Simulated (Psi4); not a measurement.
# SiH2ClF: interaction calculation (part 1 of 3)

SiH2ClF, SMILES [SiH2].FCl, computed with SAPT(DFT)/jun-cc-pV(D+d)Z, RHF (Psi4 1.11).

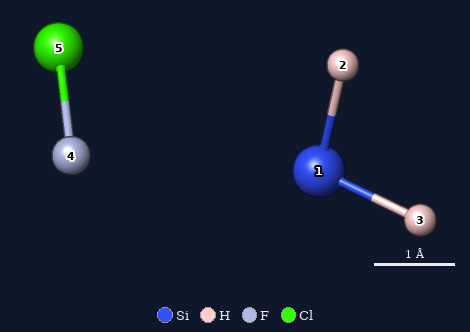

Figure 1. The structure (ball-and-stick view, seen at a tilt; atoms are numbered from 1 in the order of the input). Bond lengths as drawn: Cl–F 1.68 Å and H–Si 1.53 Å.

## Input file (clfh2si.py)
```python
import psi4

psi4.set_memory('1600 MB')
psi4.set_num_threads(1)
psi4.set_output_file('output.dat', False)

molecule = psi4.geometry("""
0 1
Si    -0.491200     0.468600    -0.213600
H      0.840300     0.578600     0.522500
H     -0.349100    -1.047200    -0.308900
--
0 1
F     -1.744890     1.606610     3.860740
Cl    -0.707200     2.796450     3.279830
units angstrom
symmetry c1
no_reorient
no_com
""")

psi4.set_options({
    'basis': 'jun-cc-pV(D+d)Z',
    'scf_type': 'df',
    'freeze_core': 'true',
    'sapt_dft_functional': 'pbe',
    'sapt_dft_grac_shift_a': 0.2,
    'sapt_dft_grac_shift_b': 0.1,
})

result = psi4.energy('sapt(dft)')
print('E =', round(result, 9))
for k, v in sorted(psi4.core.scalar_variables().items()):
    print(f'{k:45s} {v:18.10f}')
```

Run as:
```bash
python clfh2si.py
```

## What the program printed
```
Psi4 1.11 release

         ---------------------------------------------------------
                            SAPT(DFT) Procedure

         ---------------------------------------------------------

Warning! The default value of SAPT_DFT_EXCH_DISP_SCALE_SCHEME has changed from DISP to FIXED. Please be careful comparing results with earlier versions.

  ==> Algorithm <==

   SAPT DFT Functional              PBE
   Monomer A GRAC Shift        0.200000
   Monomer B GRAC Shift        0.100000
   Delta HF                        True
   JK Algorithm                      DF

   Required computations:
     HF   (Dimer)
     HF   (Monomer A)
     HF   (Monomer B)
     DFT  (Monomer A)
     DFT  (Monomer B)

   => Loading Basis Set <=

    Name: JUN-CC-PV(D+D)Z
    Role: ORBITAL
    Keyword: BASIS

         ---------------------------------------------------------
                         SAPT(DFT): delta HF Dimer
         ---------------------------------------------------------
                                   SCF
                              RHF Reference
                        1 Threads,   1525 MiB Core
         ---------------------------------------------------------

  ==> Geometry <==

    Molecular point group: c1
    Full point group: C1

    Geometry (in Angstrom), charge = 0, multiplicity = 1:

       Center              X                  Y                   Z               Mass
    ------------   -----------------  -----------------  -----------------  -----------------
         SI          -0.491200000000     0.468600000000    -0.213600000000    27.976926534650
         H            0.840300000000     0.578600000000     0.522500000000     1.007825032230
         H           -0.349100000000    -1.047200000000    -0.308900000000     1.007825032230
         F           -1.744890000000     1.606610000000     3.860740000000    18.998403162730
         CL          -0.707200000000     2.796450000000     3.279830000000    34.968852682000

  Running in c1 symmetry.

  Rotational constants: A =      0.34006  B =      0.01625  C =      0.01589 [cm^-1]
  Rotational constants: A =  10194.74368  B =    487.16317  C =    476.30951 [MHz]
  Nuclear repulsion =  109.217518581691579

  Charge       = 0
  Multiplicity = 1
  Electrons    = 42
  Nalpha       = 21
  Nbeta        = 21

  ==> Algorithm <==

  SCF Algorithm Type is DF.
  DIIS enabled.
  MOM disabled.
  Fractional occupation disabled.
  Guess Type is SAD.
  Energy threshold   = 1.00e-08
  Density threshold  = 1.00e-08
  Integral threshold = 1.00e-12

  ==> Primary Basis <==

  Basis Set: JUN-CC-PV(D+D)Z
    Blend: JUN-CC-PV(D+D)Z
    Number of shells: 36
    Number of basis functions: 82
    Number of Cartesian functions: 87
    Spherical Harmonics?: true
    Max angular momentum: 2

   => Loading Basis Set <=

    Name: (JUN-CC-PV(D+D)Z AUX)
    Role: JKFIT
    Keyword: DF_BASIS_SCF

  ==> Integral Setup <==

  DFHelper Memory: AOs need 0.019 GiB; user supplied 1.118 GiB.
  SCF_SUBTYPE=INCORE selected. In-core MEM_DF algorithm will be used.
  Using in-core AOs.

  ==> MemDFJK: Density-Fitted J/K Matrices <==

    J tasked:                   Yes
    K tasked:                   Yes
    wK tasked:                   No
    Memory [MiB]:              1144
    Algorithm:                 Core
    Schwarz Cutoff:           1E-12
    Mask sparsity (%):       6.8709
    Fitting Condition:        1E-10

   => Auxiliary Basis Set <=

  Basis Set: (JUN-CC-PV(D+D)Z AUX)
    Blend: JUN-CC-PVDZ-JKFIT
    Number of shells: 123
    Number of basis functions: 367
    Number of Cartesian functions: 421
    Spherical Harmonics?: true
    Max angular momentum: 3

  Minimum eigenvalue in the overlap matrix is 1.3942534408E-02.
  Reciprocal condition number of the overlap matrix is 3.2443179963E-03.
    Using symmetric orthogonalization.

  ==> Pre-Iterations <==

  SCF Guess: Superposition of Atomic Densities via on-the-fly atomic UHF (no occupation information).

   -------------------------
    Irrep   Nso     Nmo
   -------------------------
     A         82      82
   -------------------------
    Total      82      82
   -------------------------

  ==> Iterations <==

                           Total Energy        Delta E     RMS |[F,P]|

   @DF-RHF iter SAD:  -847.88860331716717   -8.47889e+02   0.00000e+00
   @DF-RHF iter   1:  -848.84347351236715   -9.54870e-01   3.03301e-03 ADIIS/DIIS
   @DF-RHF iter   2:  -848.86952774718634   -2.60542e-02   1.37913e-03 ADIIS/DIIS
   @DF-RHF iter   3:  -848.87377352869828   -4.24578e-03   4.13310e-04 ADIIS/DIIS
   @DF-RHF iter   4:  -848.87435687860886   -5.83350e-04   1.25073e-04 ADIIS/DIIS
   @DF-RHF iter   5:  -848.87443260930479   -7.57307e-05   1.86096e-05 DIIS
   @DF-RHF iter   6:  -848.87443586233564   -3.25303e-06   4.28438e-06 DIIS
   @DF-RHF iter   7:  -848.87443607969419   -2.17359e-07   9.59813e-07 DIIS
   @DF-RHF iter   8:  -848.87443609017919   -1.04850e-08   3.37385e-07 DIIS
   @DF-RHF iter   9:  -848.87443609128627   -1.10708e-09   9.75180e-08 DIIS
   @DF-RHF iter  10:  -848.87443609143054   -1.44269e-10   3.41411e-08 DIIS
   @DF-RHF iter  11:  -848.87443609145896   -2.84217e-11   1.62571e-08 DIIS
   @DF-RHF iter  12:  -848.87443609146521   -6.25278e-12   4.52223e-09 DIIS
  Energy and wave function converged.

  ==> Post-Iterations <==

    Orbital Energies [Eh]
    ---------------------

    Doubly Occupied:

       1A   -104.948667     2A    -68.805508     3A    -26.375428
       4A    -10.667111     5A     -8.135842     6A     -8.129440
       7A     -8.129410     8A     -6.149376     9A     -4.253186
      10A     -4.250792    11A     -4.249693    12A     -1.635922
      13A     -1.118439    14A     -0.722284    15A     -0.721784
      16A     -0.690854    17A     -0.673753    18A     -0.509097
      19A     -0.507996    20A     -0.454559    21A     -0.339061

    Virtual:

      22A     -0.002041    23A      0.016527    24A      0.069022
      25A      0.073978    26A      0.079685    27A      0.093513
      28A      0.132228    29A      0.135028    30A      0.156660
      31A      0.165327    32A      0.200364    33A      0.221231
      34A      0.263815    35A      0.284446    36A      0.313409
      37A      0.468697    38A      0.502776    39A      0.508692
      40A      0.510607    41A      0.518818    42A      0.541358
      43A      0.565013    44A      0.578876    45A      0.610763
      46A      0.656946    47A      0.813365    48A      0.824467
      49A      0.829494    50A      0.833594    51A      0.840825
      52A      0.876805    53A      0.887835    54A      0.948583
      55A      1.046069    56A      1.062096    57A      1.310277
      58A      1.591777    59A      1.632656    60A      1.688058
      61A      1.694916    62A      1.729651    63A      1.803066
      64A      1.821003    65A      2.170330    66A      2.216291
      67A      2.608746    68A      3.304928    69A      3.308152
      70A      3.328178    71A      3.360888    72A      3.420228
      73A      3.932309    74A      3.932432    75A      3.932778
      76A      3.932987    77A      4.101982    78A      5.694097
      79A      5.695388    80A      5.705036    81A      5.705229
      82A      5.973372

    Final Occupation by Irrep:
              A
    DOCC [    21 ]
    NA   [    21 ]
    NB   [    21 ]

  @DF-RHF Final Energy:  -848.87443609146521

   => Energetics <=

    Nuclear Repulsion Energy =            109.2175185816915786
    One-Electron Energy =               -1393.2475040307724612
    Two-Electron Energy =                 435.1555493576155982
    Total Energy =                       -848.8744360914652134

Computation Completed

Properties will be evaluated at   0.000000,   0.000000,   0.000000 [a0]

Properties computed using the SCF density matrix

 Multipole Moments:

 ------------------------------------------------------------------------------------
     Multipole            Electronic (a.u.)      Nuclear  (a.u.)        Total (a.u.)
 ------------------------------------------------------------------------------------

 L = 1.  Multiply by 2.5417464519 to convert [e a0] to [Debye]
 Dipole X            :         64.9097241          -64.4623565            0.4473676
 Dipole Y            :       -128.2941915          128.6732282            0.3790367
 Dipole Z            :       -165.9458315          165.7799471           -0.1658844
 Magnitude           :                                                    0.6093638

 ------------------------------------------------------------------------------------

	total time  =          1 seconds =       0.02 minutes

   => Loading Basis Set <=

    Name: JUN-CC-PV(D+D)Z
    Role: ORBITAL
    Keyword: BASIS

         ---------------------------------------------------------
                       SAPT(DFT): delta HF Monomer A
         ---------------------------------------------------------
                                   SCF
                              RHF Reference
                        1 Threads,   1525 MiB Core
         ---------------------------------------------------------

  ==> Geometry <==

    Molecular point group: c1
    Full point group: C1

    Geometry (in Angstrom), charge = 0, multiplicity = 1:

       Center              X                  Y                   Z               Mass
    ------------   -----------------  -----------------  -----------------  -----------------
         SI          -0.491200000000     0.468600000000    -0.213600000000    27.976926534650
         H            0.840300000000     0.578600000000     0.522500000000     1.007825032230
         H           -0.349100000000    -1.047200000000    -0.308900000000     1.007825032230
      Gh(F)          -1.744890000000     1.606610000000     3.860740000000    18.998403162730
      Gh(CL)         -0.707200000000     2.796450000000     3.279830000000    34.968852682000

  Running in c1 symmetry.

  Rotational constants: A =      0.34006  B =      0.01625  C =      0.01589 [cm^-1]
  Rotational constants: A =  10194.74368  B =    487.16317  C =    476.30951 [MHz]
  Nuclear repulsion =    9.956246036569164

  Charge       = 0
  Multiplicity = 1
  Electrons    = 16
  Nalpha       = 8
  Nbeta        = 8

   => Loading Basis Set <=

    Name: (JUN-CC-PV(D+D)Z AUX)
    Role: JKFIT
    Keyword: DF_BASIS_SCF

  Using user-supplied JK object.

Re-using passed JK object instead of rebuilding
  ==> Integral Setup <==

  Minimum eigenvalue in the overlap matrix is 1.3942534408E-02.
  Reciprocal condition number of the overlap matrix is 3.2443179963E-03.
    Using symmetric orthogonalization.

  ==> Iterations <==

                           Total Energy        Delta E     RMS |[F,P]|

   @DF-RHF iter SAD:  -289.43794728703904   -2.89438e+02   0.00000e+00
   @DF-RHF iter   1:  -290.01533279293386   -5.77386e-01   8.94811e-04 ADIIS/DIIS
   @DF-RHF iter   2:  -290.02145390669017   -6.12111e-03   2.51807e-04 ADIIS/DIIS
   @DF-RHF iter   3:  -290.02212861252173   -6.74706e-04   6.50724e-05 DIIS
   @DF-RHF iter   4:  -290.02218508345959   -5.64709e-05   1.27265e-05 DIIS
   @DF-RHF iter   5:  -290.02218737531894   -2.29186e-06   1.55128e-06 DIIS
   @DF-RHF iter   6:  -290.02218740407852   -2.87596e-08   1.63939e-07 DIIS
   @DF-RHF iter   7:  -290.02218740444630   -3.67777e-10   3.11027e-08 DIIS
   @DF-RHF iter   8:  -290.02218740446364   -1.73372e-11   7.39313e-09 DIIS
  Energy and wave function converged.

  ==> Post-Iterations <==

    Final Occupation by Irrep:
              A
    DOCC [     8 ]
    NA   [     8 ]
    NB   [     8 ]

  @DF-RHF Final Energy:  -290.02218740446364

   => Energetics <=

    Nuclear Repulsion Energy =              9.9562460365691638
    One-Electron Energy =                -421.5977336487517277
    Two-Electron Energy =                 121.6193002077188936
    Total Energy =                       -290.0221874044636934

Computation Completed

Properties will be evaluated at   0.000000,   0.000000,   0.000000 [a0]

Properties computed using the SCF density matrix

 Multipole Moments:

 ------------------------------------------------------------------------------------
     Multipole            Electronic (a.u.)      Nuclear  (a.u.)        Total (a.u.)
 ------------------------------------------------------------------------------------

 L = 1.  Multiply by 2.5417464519 to convert [e a0] to [Debye]
 Dipole X            :         12.1421326          -12.0670351            0.0750975
 Dipole Y            :        -11.5824219           11.5118336           -0.0705883
 Dipole Z            :          5.2785048           -5.2473915            0.0311132
 Magnitude           :                                                    0.1076586

 ------------------------------------------------------------------------------------

	total time  =          0 seconds =       0.00 minutes

   => Loading Basis Set <=

    Name: JUN-CC-PV(D+D)Z
    Role: ORBITAL
    Keyword: BASIS
```

Time and hardware: the Psi4 run behind this (5 atoms in its input) took 21 s of wall time on one thread of Intel Xeon at 2.6 GHz (Ice Lake). The host was shared with other jobs.
